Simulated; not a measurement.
**C₃HN₃Sn (SMILES N#[C][SnH]([C]#N)[C]#N): density, localisation and related maps**

The calculation's input:

```
crystal:
  periodic: [false, false, false]
  atoms:
    - {symbol: N, position_ang: [2.368333, -1.794104, 0.858420]}
    - {symbol: C, position_ang: [1.394216, -1.229273, 0.619300]}
    - {symbol: Sn, position_ang: [-0.401626, -0.248224, 0.218602]}
    - {symbol: C, position_ang: [-0.584759, -0.155895, -1.856487]}
    - {symbol: N, position_ang: [-0.717206, -0.120259, -2.999426]}
    - {symbol: C, position_ang: [-0.175385, 1.713427, 0.888554]}
    - {symbol: N, position_ang: [-0.076468, 2.791681, 1.279325]}
    - {symbol: H, position_ang: [-1.714908, -1.014455, 0.935910]}
basis:
  gaussian: {orbitals: def2-TZVPP}
hamiltonian: {xc: pbe0, dispersion: d4}
output: {orbitals: {seedname: orbitals}}
```

Command:

```sh
dft run in.yaml --threads 4 --pin off --events-out ev --progress --plain --max-ram 10444MiB
```

Geometry: PBE0-D4/def2-TZVP; core potentials replace the inner electrons of Sn.

Computed with RKS PBE0-D4/def2-TZVPP.

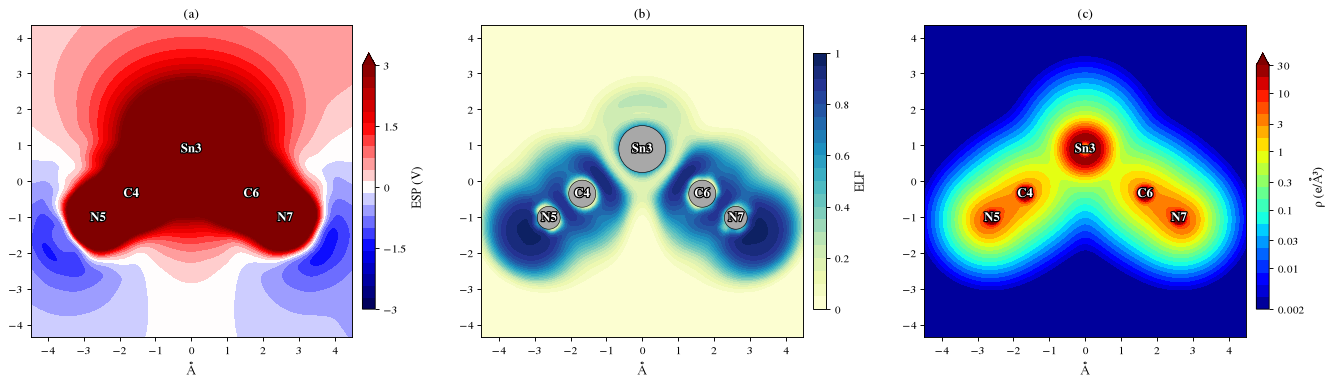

Figure 1. (a) molecular electrostatic potential; (b) ELF; (c) electron density on the plane of atoms C4, Sn3 and C6. Grey discs cover the atomic cores in the ELF map.

Describe what can be read from this map.

Answer.
- The plane passes through Sn, C and N nuclei.
- C–N (1.15 Å): ρ at the midpoint is about 3.8 e/Å³; the ELF peaks at about 0.85 between the atoms; a multiple bond.
- C–Sn (2.09 Å): ρ at the midpoint is about 0.76 e/Å³; the ELF peaks at about 0.95 in the valence shell of C, 0.6 Å from its nucleus, and drops to about 0.20 between the two atoms.
- The ELF also peaks beside N7 and N5, away from the bonds: lone-pair regions.
- In this plane, outside the dense part of the molecule, the potential is most negative (−1.5 V) near N5 and N7.

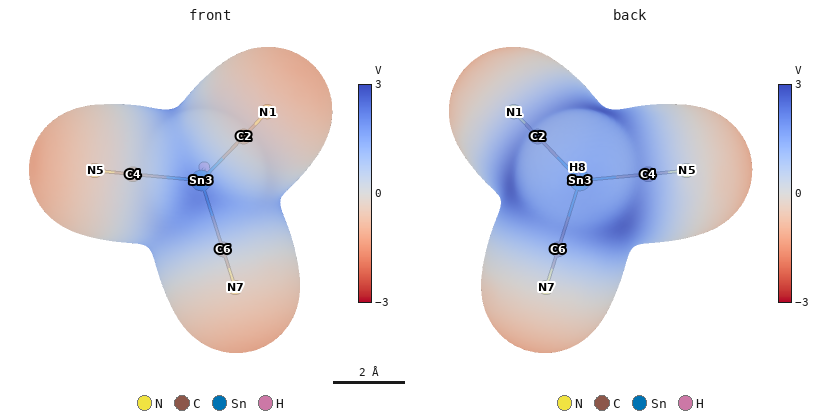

Figure 2. The electrostatic potential painted on the density surface at 0.001 e/bohr³, seen from the front and from behind; red is negative and blue positive.

Which sites attract a positive test charge, and which a negative one?

Answer. A positive charge is drawn to the negative regions and a negative charge to the positive ones. The most negative region (about −1.1 V) lies over N1, N5 and N7, the most positive (about +2.8 V) over Sn3.

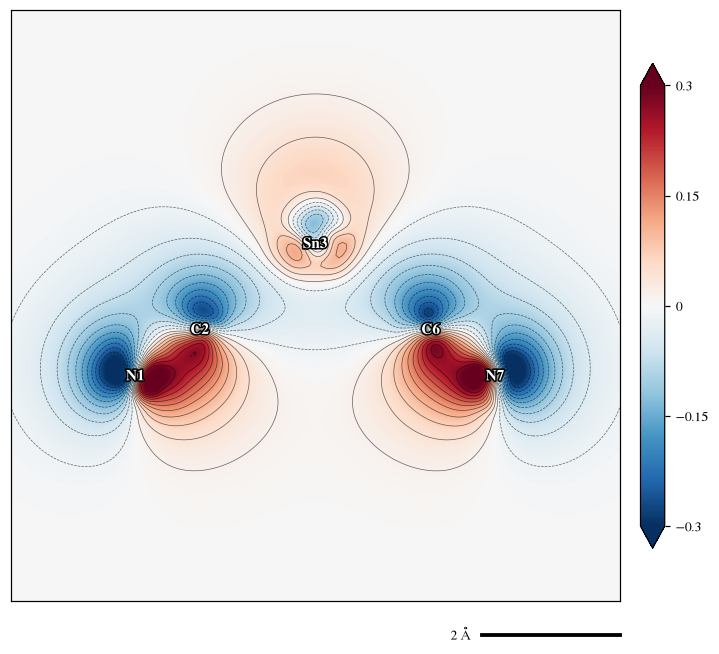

Figure 3. One frontier orbital on the plane of atoms C2, Sn3 and C6 (values in Å⁻³ᐟ²; the overall sign is arbitrary).

Which orbital is it: HOMO or LUMO?

Answer. The HOMO, at −10.67 eV. It lies mainly on N1 (about 15 %), N5 (about 15 %), N7 (about 15 %), H8 (about 10 %), C2 (about 10 %), C4 (about 10 %) and C6 (about 10 %).

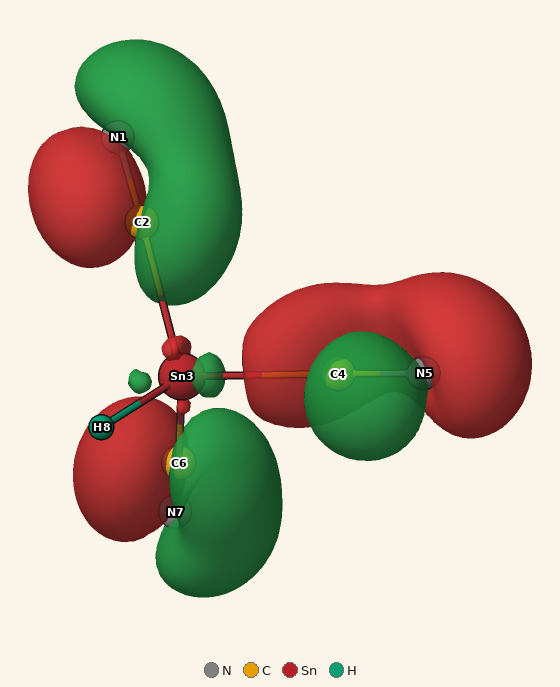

Figure 4. The HOMO−1 at ±0.08 Å⁻³ᐟ² (green and red are the two phases), seen at an oblique angle.

Where does this orbital lie, and at what energy?

Answer. Its weight (Hirshfeld) is mainly on N5 (about 20 %), N1 (about 20 %), N7 (about 15 %), C2 (about 10 %), C6 (about 10 %) and C4 (about 10 %). It is one of a degenerate set, so its orientation is arbitrary. Its energy is −10.73 eV.

Time and hardware: the PBE0-D4/def2-TZVPP single point behind this (8 atoms in its input) took 2.9 s on 4 threads of Arm Neoverse V2. The host was shared, and the program was a development build.
